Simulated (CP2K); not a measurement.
# CH8OSSi2 (SMILES OCS[SiH2][SiH3]) at PM6

What is the vertical electron affinity of CH8OSSi2 at PM6? 

The calculation is run with CP2K 2026.2.

3 further runs of the same task are left out: 1 that didn't finish, 2 set aside as unsound or not needed.

### Step 1. The structure to begin with

CH8OSSi2 has 13 atoms, charge 0, and is taken as a singlet. As SMILES, `OCS[SiH2][SiH3]`. The shape comes from a force field and isn't a relaxed structure. This is one conformer, not always the lowest.

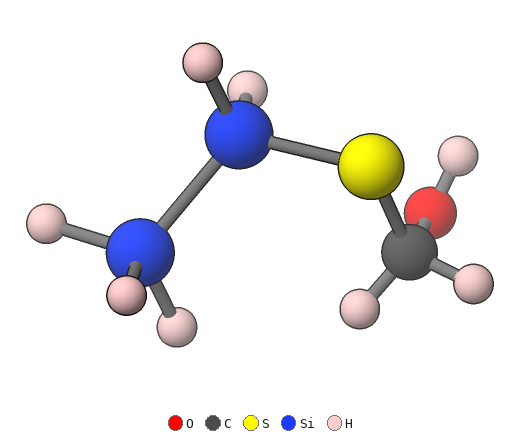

Viewed from a chosen angle; oxygen red, carbon dark grey, sulfur yellow, silicon blue, hydrogen pink.

### Step 2. The energy at PM6

mol.inp reads:

```
&GLOBAL
 PROJECT_NAME mol
 RUN_TYPE ENERGY
 PRINT_LEVEL MEDIUM
&END GLOBAL
&FORCE_EVAL
 METHOD QUICKSTEP
 &DFT
  CHARGE 0
  MULTIPLICITY 1
  &QS
   METHOD PM6
   EPS_DEFAULT 1.0E-10
   &SE
    &COULOMB
     CUTOFF [angstrom] 50
     RC_RANGE [angstrom] 0
    &END COULOMB
    &EXCHANGE
     CUTOFF [angstrom] 50
     RC_RANGE [angstrom] 0
    &END EXCHANGE
   &END SE
  &END QS
  &POISSON
   PERIODIC NONE
   POISSON_SOLVER ANALYTIC
  &END POISSON
  &SCF
   SCF_GUESS ATOMIC
   EPS_SCF 1.0E-06
   MAX_SCF 30
   &OT ON
    MINIMIZER DIIS
    PRECONDITIONER FULL_ALL
   &END OT
   &OUTER_SCF
    EPS_SCF 1.0E-06
    MAX_SCF 5
   &END OUTER_SCF
  &END SCF
  &PRINT
   &MOMENTS
    PERIODIC F
    REFERENCE COM
    MAX_MOMENT 1
   &END MOMENTS
   &MO_CUBES
    NLUMO 3
    NHOMO -1
    WRITE_CUBE F
   &END MO_CUBES
   &HIRSHFELD OFF
   &END HIRSHFELD
  &END PRINT
 &END DFT
 &SUBSYS
  &CELL
   ABC [angstrom] 13.7 16.1 14.1
   PERIODIC NONE
  &END CELL
  &COORD
   O      6.687650     5.584500     8.801150
   C      7.835650     6.234400     8.359050
   S      7.737650     6.579600     6.583450
   Si     6.394650     8.174100     6.427050
   Si     6.908050    10.032900     7.613650
   H      6.439150     4.981500     8.104650
   H      8.689150     5.545800     8.559550
   H      8.057550     7.158300     8.941050
   H      5.010850     7.643500     6.915450
   H      6.202750     8.498300     5.009550
   H      7.086950     9.705700     9.090450
   H      8.205450    10.619100     7.146850
   H      5.808550    11.118500     7.513250
  &END COORD
 &END SUBSYS
&END FORCE_EVAL
```

On the command line:

```
$ OMP_NUM_THREADS=1 cp2k.psmp -i mol.inp -o mol.out
```

The log of the run:

```text
CP2K| version string:                                       CP2K version 2026.2
[...]
 GLOBAL| Method name                                                        CP2K
[...]
 GLOBAL| Run type                                                         ENERGY
[...]
                             - Atoms:                                         13
[...]
                             - Spherical basis functions:                     43
[...]
 Number of electrons:                                                         32
[...]
     1 OT DIIS     0.15E+00    0.0     0.22785200       -25.4261964217 -2.54E+01
[...]
    12 OT DIIS     0.15E+00    0.0     0.00000095       -30.9748744054 -8.74E-10
  *** SCF run converged in    12 steps ***
  Core-core repulsion energy [eV]:                           2075.25240691388581
  Core Hamiltonian energy [eV]:                             -1315.88038283649576
  Two-electron integral energy [eV]:                        -3204.48244286234512
  Electronic energy [eV]:                                   -2918.12160426766832
  Total energy [eV]:                                         -842.86919735378251
  Atomic reference energy [eV]:                               841.25192727226545
  Heat of formation [kcal/mol]:                               -37.29513702681095
[...]
 SE_DIPOLE| Moment [Debye]         -0.15866955      -0.74511564       0.18132040
 SE_DIPOLE| Derivative [a.u.]       0.00000000       0.00000000       0.00000000
 *** WARNING in qs_scf_post_se.F:140 :: Printing of MO cube files not ***
 *** implemented for Semi-Empirical method.                           ***
 ENERGY| Total FORCE_EVAL ( QS ) energy [hartree]            -30.974874405393464
[...]
```

It took 0.46 s on 1 thread of Arm Neoverse V2, shared host.

### Step 3. The doublet anion, same level

gas.inp reads:

```
&global
    project gas
    run_type ENERGY
    print_level MEDIUM
&end global
&force_eval
    method QUICKSTEP
    &dft
        charge -1
        multiplicity 2
        unrestricted_kohn_sham T
        &qs
            method PM6
            eps_default 1.0E-10
            &se
                &coulomb
                    cutoff [angstrom] 50
                    rc_range [angstrom] 0
                &end coulomb
                &exchange
                    cutoff [angstrom] 50
                    rc_range [angstrom] 0
                &end exchange
            &end se
        &end qs
        &poisson
            periodic NONE
            poisson_solver ANALYTIC
        &end poisson
        &scf
            scf_guess ATOMIC
            eps_scf 1.0E-06
            max_scf 40
            &ot
                minimizer DIIS
                preconditioner FULL_ALL
            &end ot
            &outer_scf
                eps_scf 1.0E-06
                max_scf 10
            &end outer_scf
        &end scf
        &print
            &moments
                periodic F
                reference COM
                max_moment 1
            &end moments
            &mo_cubes
                nlumo 5
                nhomo -1
                write_cube F
            &end mo_cubes
            &hirshfeld OFF
            &end hirshfeld
        &end print
    &end dft
    &subsys
        &cell
            abc 13.7 16.1 14.1
            periodic NONE
        &end cell
        &coord
            O      6.687650     5.584500     8.801150
            C      7.835650     6.234400     8.359050
            S      7.737650     6.579600     6.583450
            Si     6.394650     8.174100     6.427050
            Si     6.908050    10.032900     7.613650
            H      6.439150     4.981500     8.104650
            H      8.689150     5.545800     8.559550
            H      8.057550     7.158300     8.941050
            H      5.010850     7.643500     6.915450
            H      6.202750     8.498300     5.009550
            H      7.086950     9.705700     9.090450
            H      8.205450    10.619100     7.146850
            H      5.808550    11.118500     7.513250
        &end coord
    &end subsys
&end force_eval
```

On the command line:

```
$ OMP_NUM_THREADS=1 cp2k.psmp -i gas.inp -o gas.out
```

The log of the run:

```text
CP2K| version string:                                       CP2K version 2026.2
[...]
 GLOBAL| Method name                                                        CP2K
[...]
 GLOBAL| Run type                                                         ENERGY
[...]
                             - Atoms:                                         13
[...]
                             - Spherical basis functions:                     43
[...]
 Number of electrons:                                                         17
[...]
     1 OT DIIS     0.15E+00    0.0     0.10982468       -25.5649189133 -2.56E+01
[...]
    28 OT DIIS     0.15E+00    0.0     0.00000095       -31.0307737751 -2.87E-08
  *** SCF run converged in    28 steps ***
  Core-core repulsion energy [eV]:                           2075.25240691388581
  Core Hamiltonian energy [eV]:                             -1340.14971639008763
  Two-electron integral energy [eV]:                        -3158.98597416786652
  Electronic energy [eV]:                                   -2919.64270347402089
  Total energy [eV]:                                         -844.39029656013508
  Atomic reference energy [eV]:                               841.25192727226545
  Heat of formation [kcal/mol]:                               -72.37252081114346
[...]
 SE_DIPOLE| Moment [Debye]         -0.77212575       0.34396121      -2.13079192
 SE_DIPOLE| Derivative [a.u.]       0.00000000       0.00000000       0.00000000
 *** WARNING in qs_scf_post_se.F:140 :: Printing of MO cube files not ***
 *** implemented for Semi-Empirical method.                           ***
 ENERGY| Total FORCE_EVAL ( QS ) energy [hartree]            -31.030773775097373
[...]
```

Run time: 1 s. Hardware: 1 thread of Arm Neoverse V2, shared host.

### Step 4. Summary of results

Level: PM6.

```
                                         quantity           value
                   singlet CH8OSSi2: total energy    -30.97487 Eh
                  singlet CH8OSSi2: dipole moment          0.78 D
              singlet CH8OSSi2: heat of formation  -37.3 kcal/mol
                      doublet anion: total energy    -31.03077 Eh
                 doublet anion: heat of formation  -72.4 kcal/mol
vertical electron affinity (to the doublet anion)        1.521 eV
```

**Reading.** At fixed nuclei the extra electron is bound by 1.52 eV (147 kJ/mol). A minimal valence basis can't be trusted even for the sign of an electron affinity.
